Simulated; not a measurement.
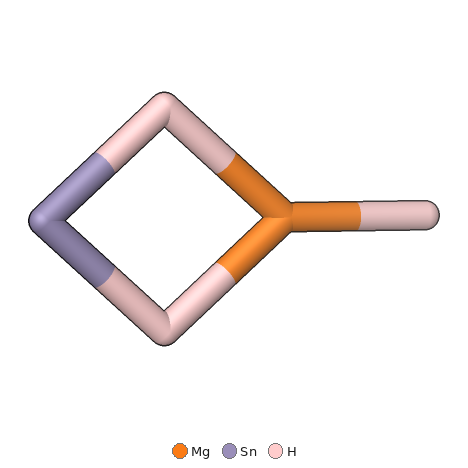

(Drawn from a calculation with the program.)

Rendered structure (stick style). Every bond is drawn as one stick, whatever its order.

Charge 0, doublet.

Identify the structure.

It has 5 atoms: 3 hydrogen, 1 magnesium and 1 tin (H3MgSn). It is an open-shell species. All atoms lie on one plane. Coordination, clear cases only: 1 Sn bent.

The run behind this (5 atoms in its input) needed 14 s of wall time on 2 threads of Arm Neoverse V1. The host was shared, so the time is rough. The program was a development build.
